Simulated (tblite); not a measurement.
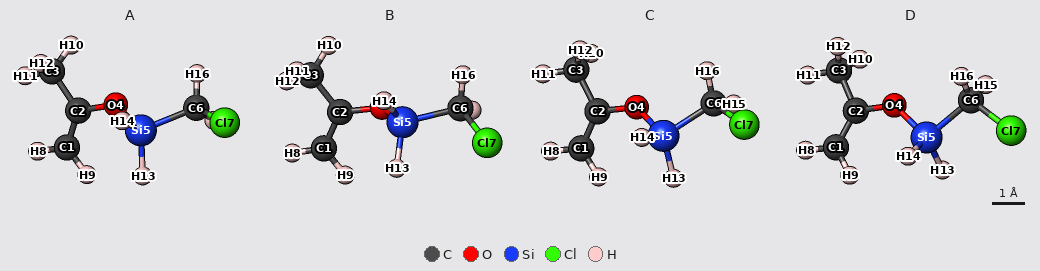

4 geometries from one relaxation of C4H9ClOSi, in shuffled order. The picture is a ball-and-stick view, seen at a tilt.

Level of theory: GFN2-xTB geometry optimisation, gas phase (tblite). 

### Order the frames from highest to lowest energy.

B, A, C, D. They are steps 0, 83, 135, 186, at +13.8 kcal/mol, +1.49 kcal/mol, +0.95 kcal/mol relative to the last. The energy falls by 13.8 kcal/mol in 186 geometry steps. The largest move after the best rigid fit is that of H14, 1.79 Å. Largest moves by element: H 1.79 Å, C 0.66 Å, Si 0.62 Å, O 0.51 Å, Cl 0.42 Å. Some distances before and after: O4–Si5 1.740 → 1.621 Å, C3–H11 1.121 → 1.085 Å, C3–H10 1.122 → 1.089 Å, C2–O4 1.390 → 1.359 Å. Bond angles that change, for instance: C2–O4–Si5 124.6° → 132.8°, C3–C2–O4 120.2° → 112.1°, C1–C2–C3 116.8° → 124.5°. Among other motions, groups turn about C2–O4 by about 80°, C2–C3 by about 55°, Si5–C6 by about 25°. The run took 2.3 s on 1 thread of Arm Neoverse N1, on a shared host.
